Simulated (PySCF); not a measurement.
# C₆H₁₂N₂: a tour of settings

Aim: see how C₆H₁₂N₂ (`CCN1C[C@H](C)C=N1`) answers to the choice of functional, basis, grid and SCF options, and what happens with inputs that are wrong on purpose.

Programs: PySCF 2.14.0, with density-fitted response routines of our own. Each step states its level of theory. These are calculated values for one molecule in the gas phase, unless marked as measured. Atoms are numbered from 0 throughout.

**1. Starting geometry**

20 atoms, charge 0, multiplicity 1; geometry from: GFN2-xTB, altered.

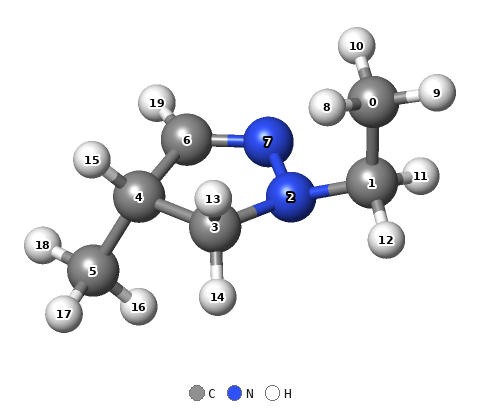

The starting geometry (carbon grey, nitrogen blue, hydrogen white), atoms numbered.

**2. Shielding tensors: LDA/LANL2DZ**

The job: settings as JSON, then the geometry in Å.

```
{"job": {"kind": "nmr", "xc": "LDA", "basis": "LANL2DZ", "pop": true, "scf": {"guess": "1e", "max_cycle": 98}}, "charge": 0, "multiplicity": 1}
C     -2.845407    -0.407408    -0.162057
C     -1.824560     0.314123    -1.123702
N     -0.403639     0.102569    -0.761204
C      0.202017     0.778467     0.446895
C      1.425523    -0.158907     0.818877
C      2.822517     0.489920     0.492675
C      1.129097    -1.367615    -0.121359
N      0.121434    -1.168492    -0.933030
H     -2.775398    -0.001517     0.880074
H     -3.891490    -0.257316    -0.530520
H     -2.624378    -1.505394    -0.136032
H     -1.955553    -0.083835    -2.168289
H     -2.011915     1.424737    -1.133507
H     -0.547310     0.849309     1.288147
H      0.527432     1.819225     0.166080
H      1.408882    -0.470102     1.902477
H      2.875831     0.770681    -0.591158
H      2.982530     1.410560     1.112224
H      3.647361    -0.235766     0.713696
H      1.731725    -2.292241    -0.163416
```

Method: GIAO LDA/LANL2DZ NMR shielding, non-relativistic, gas phase.

On the command line:

```
$ OMP_NUM_THREADS=1 python probes_run.py task.json out
```

The driver reads the jobs from task.json and runs them one after another.

What it wrote:

```text
final grid: 153696 points
cycle   1  E = -227.5668704059  dE =  4.536e+01  |g| = 7.576e+00  |ddm| = 1.110e+02
cycle   2  E = -260.1469392227  dE = -3.258e+01  |g| = 7.344e+00  |ddm| = 1.146e+02
cycle   3  E = -316.6400756426  dE = -5.649e+01  |g| = 5.833e+00  |ddm| = 4.960e+01
cycle   4  E = -317.7147718345  dE = -1.075e+00  |g| = 6.864e+00  |ddm| = 3.444e+01
cycle   5  E = -341.0761994652  dE = -2.336e+01  |g| = 1.947e+00  |ddm| = 2.130e+01
cycle   6  E = -340.8201108738  dE =  2.561e-01  |g| = 2.180e+00  |ddm| = 6.423e+00
cycle   7  E = -342.0726811752  dE = -1.253e+00  |g| = 5.782e-01  |ddm| = 4.961e+00
cycle   8  E = -342.0609437615  dE =  1.174e-02  |g| = 6.328e-01  |ddm| = 1.202e+00
cycle   9  E = -342.1539873308  dE = -9.304e-02  |g| = 2.411e-01  |ddm| = 5.305e-01
cycle  10  E = -342.1624792251  dE = -8.492e-03  |g| = 1.735e-01  |ddm| = 3.237e-01
cycle  11  E = -342.1693660543  dE = -6.887e-03  |g| = 5.590e-02  |ddm| = 2.461e-01
cycle  12  E = -342.1701199693  dE = -7.539e-04  |g| = 2.557e-02  |ddm| = 9.676e-02
cycle  13  E = -342.1702833512  dE = -1.634e-04  |g| = 4.708e-03  |ddm| = 2.761e-02
cycle  14  E = -342.1702849544  dE = -1.603e-06  |g| = 4.252e-03  |ddm| = 1.412e-02
cycle  15  E = -342.1702903427  dE = -5.388e-06  |g| = 6.935e-04  |ddm| = 6.647e-03
cycle  16  E = -342.1702904686  dE = -1.259e-07  |g| = 2.531e-04  |ddm| = 1.333e-03
cycle  17  E = -342.1702904766  dE = -8.056e-09  |g| = 1.880e-04  |ddm| = 4.210e-04
cycle  18  E = -342.1702904864  dE = -9.775e-09  |g| = 2.216e-05  |ddm| = 2.056e-04
cycle  19  E = -342.1702904864  dE = -4.161e-11  |g| = 1.882e-05  |ddm| = 4.193e-05
converged SCF energy = -342.1702904864

GIAO shielding tensors (ppm)
atom      isotropic    diamagn.    paramagn.     s11        s22        s33       span
  0 C      177.834     253.237     -75.402    162.593    180.248    190.661     28.068
  1 C      134.248     247.563    -113.315    107.922    125.037    169.786     61.864
  2 N       86.175     320.869    -234.694     -1.232     44.739    215.019    216.251
  3 C      126.879     255.448    -128.570     93.031    128.459    159.145     66.114
  4 C      136.618     245.668    -109.050    105.306    144.447    160.101     54.795
  5 C      165.119     253.430     -88.311    148.041    159.098    188.218     40.177
  6 C       52.962     267.667    -214.705    -33.860     81.635    111.111    144.971
  7 N     -123.877     320.094    -443.971   -396.580    -98.696    123.646    520.226
  8 H       30.151      30.115       0.036     25.276     30.245     34.932      9.657
  9 H       30.728      28.661       2.067     26.743     27.996     37.445     10.702
 10 H       30.123      29.027       1.096     25.476     29.517     35.376      9.900
 11 H       27.386      29.096      -1.709     22.630     27.148     32.381      9.751
 12 H       28.271      29.794      -1.523     23.582     28.224     33.007      9.425
 13 H       27.635      32.009      -4.374     21.845     29.098     31.961     10.115
 14 H       28.199      31.838      -3.640     24.010     28.124     32.461      8.451
 15 H       27.832      29.828      -1.995     24.100     26.542     32.855      8.755
 16 H       30.170      29.472       0.698     25.964     29.320     35.227      9.263
 17 H       30.255      29.277       0.978     25.854     28.480     36.431     10.576
 18 H       30.226      28.910       1.316     25.703     28.102     36.873     11.169
 19 H       25.045      29.843      -4.798     23.514     25.067     26.555      3.041
```

Wall time 22 s (1 thread of Intel Xeon Platinum 8488C, shared host); peak memory 0.5 GiB.

All coordinates were scaled by 1.03, so these values belong to a distorted geometry and are kept out of the summary.

**3. J couplings: PBE00/pcseg-1**

The job: settings as JSON, then the geometry in Å.

```
{"job": {"kind": "j", "xc": "PBE00", "basis": "pcseg-1", "scf": {"diis": false, "max_cycle": 80}}, "charge": 0, "multiplicity": 1}
C     -2.762531    -0.395542    -0.157337
C     -1.771417     0.304974    -1.090973
N     -0.391883     0.099582    -0.739033
C      0.196133     0.755793     0.433879
C      1.384003    -0.154279     0.795026
C      2.740308     0.475650     0.478325
C      1.096211    -1.327782    -0.117824
N      0.117897    -1.134458    -0.905854
H     -2.694561    -0.001473     0.854441
H     -3.778146    -0.249821    -0.515068
H     -2.547940    -1.461548    -0.132070
H     -1.898595    -0.081393    -2.105135
H     -1.953316     1.383240    -1.100492
H     -0.531369     0.824572     1.250628
H      0.512070     1.766238     0.161243
H      1.367847    -0.456410     1.847065
H      2.792069     0.748234    -0.573940
H      2.895660     1.369476     1.079829
H      3.541127    -0.228899     0.692909
H      1.681286    -2.225477    -0.158656
```

With the program's defaults for keys left out, this is: PBE00/pcseg-1.

What it wrote:

```text
KeyError: "LibXCFunctional: name 'PBE00' not found."
```

Wall time 0.27 s (1 thread of Intel Xeon Platinum 8488C, shared host).

Diagnosis: No functional is called PBE00: the name is misspelt. The remedy is to type the name correctly.

**4. Ultraviolet spectrum: PBE0/3-21G**

Same as in step 3 but for these lines:

```diff
@@ -1,2 +1,2 @@
-{"job": {"kind": "j", "xc": "PBE00", "basis": "pcseg-1", "scf": {"diis": false, "max_cycle": 80}}, "charge": 0, "multiplicity": 1}
+{"job": {"kind": "uv", "xc": "PBE0", "basis": "3-21G", "nstates": 3, "ntriplets": 5, "tda": true}, "charge": 0, "multiplicity": 1}
 C     -2.762531    -0.395542    -0.157337
```

Method: TDA PBE0/3-21G, vertical, gas phase, core orbitals frozen in the response.

What it wrote:

```text
coarse grid: 16080 points
cycle   1  E = -342.9811688245  dE =  9.661e-01  |g| = 3.175e-01  |ddm| = 4.306e+00
cycle   2  E = -342.9878300161  dE = -6.661e-03  |g| = 2.968e-01  |ddm| = 7.836e-01
cycle   3  E = -343.0092888215  dE = -2.146e-02  |g| = 3.976e-02  |ddm| = 3.181e-01
cycle   4  E = -343.0094453235  dE = -1.565e-04  |g| = 3.012e-02  |ddm| = 7.578e-02
cycle   5  E = -343.0096441123  dE = -1.988e-04  |g| = 5.649e-03  |ddm| = 3.624e-02
cycle   6  E = -343.0096496731  dE = -5.561e-06  |g| = 2.803e-03  |ddm| = 7.882e-03
final grid: 153696 points
cycle   7  E = -343.0196397684  dE = -3.530e-05  |g| = 9.293e-03  |ddm| = 2.576e-02
cycle   8  E = -343.0196124579  dE =  2.731e-05  |g| = 1.427e-02  |ddm| = 2.439e-02
cycle   9  E = -343.0196592227  dE = -4.676e-05  |g| = 2.717e-03  |ddm| = 1.619e-02
cycle  10  E = -343.0196610326  dE = -1.810e-06  |g| = 1.825e-04  |ddm| = 2.982e-03
cycle  11  E = -343.0196610373  dE = -4.731e-09  |g| = 1.127e-04  |ddm| = 2.784e-04
cycle  12  E = -343.0196610399  dE = -2.541e-09  |g| = 2.637e-05  |ddm| = 1.355e-04
cycle  13  E = -343.0196610400  dE = -1.587e-10  |g| = 7.275e-06  |ddm| = 3.758e-05
converged SCF energy = -343.0196610400

Static polarisability (au): isotropic 69.016, principal 53.246 63.927 89.875

Singlet excitations
state   eV       nm        f      main configurations
  1   5.8883    210.6   0.24249   H->L 0.91
  2   6.4499    192.2   0.02072   H-1->L 0.97
  3   7.1971    172.3   0.01413   H->L+1 0.97

Triplet excitations (Tamm-Dancoff, eV): 3.5944 5.1816 6.9567 7.5340 7.8273
```

Run time: 11 s. Hardware: 1 thread of Intel Xeon Platinum 8488C, shared host; peak memory 0.58 GiB.

Frontier orbitals and where they lie:

```csv
orbital,eV,atoms
HOMO−3,-9.53,"N7 14 %, C4 11 %, C1 10 %"
HOMO−2,-9.38,"N7 18 %, C1 14 %, C0 10 %"
HOMO−1,-7.24,"N7 69 %, C4 9 %, C3 5 %"
HOMO,-5.26,"N2 49 %, C6 27 %, C0 5 %"
LUMO,1.04,"N7 42 %, C6 38 %, N2 7 %"
LUMO+1,3.21,"H13 18 %, C3 17 %, C0 10 %"
LUMO+2,4.09,"C5 17 %, C4 11 %, H17 11 %"
```

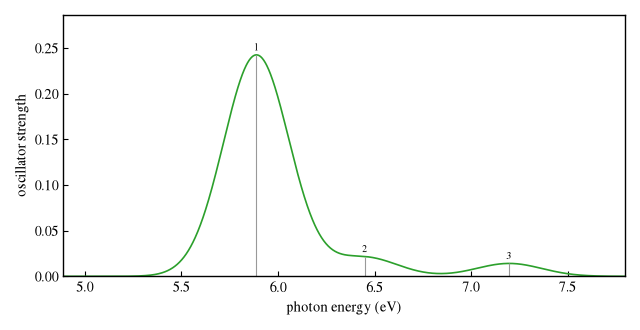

Absorption spectrum from the 3 singlet states computed; above the last one it falls off for lack of states. Lines are broadened to a width of 0.40 eV (Gaussian).

Further results of this job:

```
           property  computed
  dipole moment (D)      2.09
polarisability (Å³)     10.23
 HOMO–LUMO gap (eV)      6.31
      −ε(HOMO) (eV)      5.26
```

**5. Nuclear shieldings: HCTH407/pcSseg-1**

Same as in step 4 but for these lines:

```diff
@@ -1,2 +1,2 @@
-{"job": {"kind": "uv", "xc": "PBE0", "basis": "3-21G", "nstates": 3, "ntriplets": 5, "tda": true}, "charge": 0, "multiplicity": 1}
+{"job": {"kind": "nmr", "xc": "HCTH407", "basis": "pcSseg-1", "pop": false, "scf": {"conv": 1e-08}, "grid": 3}, "charge": 0, "multiplicity": 1}
 C     -2.762531    -0.395542    -0.157337
```

Method: GIAO HCTH407/pcSseg-1 NMR shielding, non-relativistic, gas phase.

What it wrote:

```text
final grid: 230208 points
cycle   1  E = -345.1685160220  dE =  7.684e-01  |g| = 5.617e-01  |ddm| = 3.955e+00
cycle   2  E = -345.0897501975  dE =  7.877e-02  |g| = 7.824e-01  |ddm| = 1.450e+00
cycle   3  E = -345.2602686003  dE = -1.705e-01  |g| = 6.998e-02  |ddm| = 8.530e-01
cycle   4  E = -345.2609744861  dE = -7.059e-04  |g| = 4.043e-02  |ddm| = 1.105e-01
cycle   5  E = -345.2612787129  dE = -3.042e-04  |g| = 2.032e-02  |ddm| = 5.546e-02
cycle   6  E = -345.2613745244  dE = -9.581e-05  |g| = 5.662e-03  |ddm| = 2.058e-02
cycle   7  E = -345.2613817555  dE = -7.231e-06  |g| = 1.037e-03  |ddm| = 4.688e-03
cycle   8  E = -345.2613818862  dE = -1.307e-07  |g| = 6.525e-04  |ddm| = 1.268e-03
cycle   9  E = -345.2613819763  dE = -9.008e-08  |g| = 1.088e-04  |ddm| = 6.361e-04
cycle  10  E = -345.2613819789  dE = -2.623e-09  |g| = 3.373e-05  |ddm| = 1.563e-04
converged SCF energy = -345.2613819789

GIAO shielding tensors (ppm)
atom      isotropic    diamagn.    paramagn.     s11        s22        s33       span
  0 C      173.299     247.923     -74.625    159.081    175.152    185.663     26.582
  1 C      134.034     244.681    -110.648    110.103    128.148    163.851     53.747
  2 N      109.084     330.346    -221.262     35.402     67.252    224.599    189.197
  3 C      126.729     248.588    -121.859     94.900    129.219    156.068     61.168
  4 C      135.836     251.325    -115.489    109.124    143.613    154.771     45.646
  5 C      161.508     245.952     -84.444    145.467    156.545    182.512     37.045
  6 C       50.900     254.799    -203.900    -34.928     80.516    107.111    142.039
  7 N     -101.876     325.047    -426.924   -356.395    -90.778    141.544    497.940
  8 H       30.395      31.355      -0.959     25.571     30.488     35.127      9.557
  9 H       31.100      27.371       3.728     27.271     28.159     37.869     10.599
 10 H       30.629      30.731      -0.103     26.229     30.008     35.649      9.420
 11 H       27.721      29.701      -1.980     22.576     27.703     32.883     10.308
 12 H       28.568      30.737      -2.169     23.837     28.492     33.375      9.538
 13 H       27.983      33.577      -5.594     22.652     29.491     31.807      9.155
 14 H       28.706      32.958      -4.252     24.924     28.286     32.907      7.983
 15 H       28.385      32.616      -4.230     24.582     27.471     33.103      8.521
 16 H       30.657      30.391       0.267     26.895     29.726     35.351      8.455
 17 H       30.434      29.071       1.363     26.268     28.410     36.625     10.358
 18 H       30.495      28.508       1.986     26.057     28.358     37.070     11.013
 19 H       25.729      32.699      -6.970     24.162     26.273     26.753      2.591
```

Wall time 49 s (1 thread of Intel Xeon Platinum 8488C, shared host); peak memory 0.83 GiB.

Shifts follow as δ = σ(reference) − σ, with reference shieldings (ppm) from runs at the same level and on the same kind of geometry: 1H TMS 31.67, 13C TMS 183.6, 15N NH3 266.2. The references are single molecules in the gas phase, so shifts against H2O, NH3, PH3, H3PO4 or CFCl3 are not on the usual liquid scales and can be off by tens of ppm. Atoms listed in one row are averaged.

```csv
atoms,environment,σ (ppm),δ (ppm)
C6,C=N carbon,50.9,132.7
C3,sp3 CH2 bonded to N,126.7,56.9
C1,sp3 CH2 bonded to N,134.0,49.6
C4,sp3 CH in a ring,135.8,47.8
C5,methyl carbon,161.5,22.1
C0,methyl carbon,173.3,10.3
H19,hydrogen on a C=N carbon,25.73,5.94
H11,hydrogen on an sp3 CH2 bonded to N,27.72,3.95
H13,hydrogen on an sp3 CH2 bonded to N,27.98,3.69
H15,hydrogen on an sp3 CH in a ring,28.39,3.28
H12,hydrogen on an sp3 CH2 bonded to N,28.57,3.10
H14,hydrogen on an sp3 CH2 bonded to N,28.71,2.96
"H16, H17, H18",hydrogen on a methyl carbon,30.53,1.14
"H8, H9, H10",hydrogen on a methyl carbon,30.71,0.96
N7,imine nitrogen,-101.9,368.0
N2,"nitrogen bonded to 2 C, N, in a 5-membered ring",109.1,157.1
```

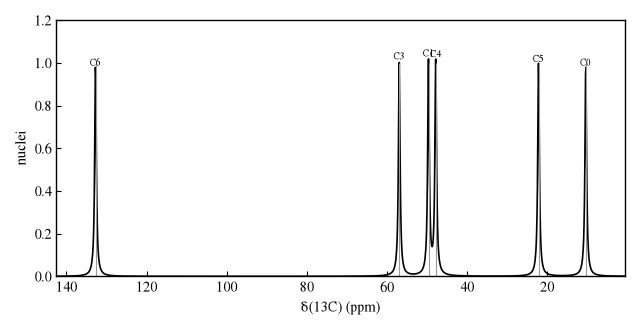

13C lines at the computed shifts, without couplings. Lines are broadened to a width of 0.49 ppm (Lorentzian).

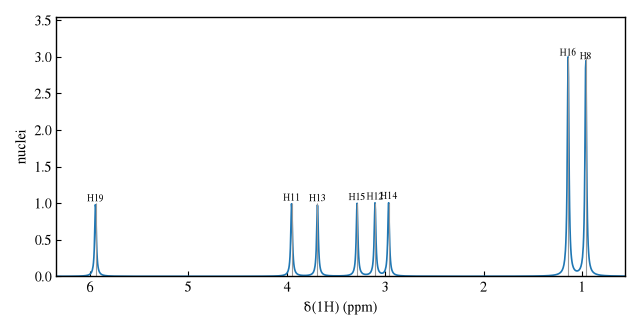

1H lines at the computed shifts, without couplings. Lines are broadened to a width of 0.02 ppm (Lorentzian).

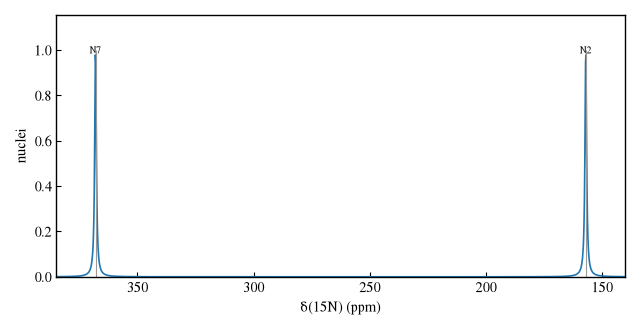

15N lines at the computed shifts, without couplings. Lines are broadened to a width of 0.84 ppm (Lorentzian).

Ring of atoms N2, C3, C4, C6, N7: NICS(0) -3.0, NICS(1) -2.6, NICS(1)zz -3.0 ppm (means of both faces). The ring holds saturated atoms, so no π current runs round it: these values come from its σ bonds, any local π bonds and neighbouring rings, and say nothing of aromaticity.

[end of part 1 of 2]
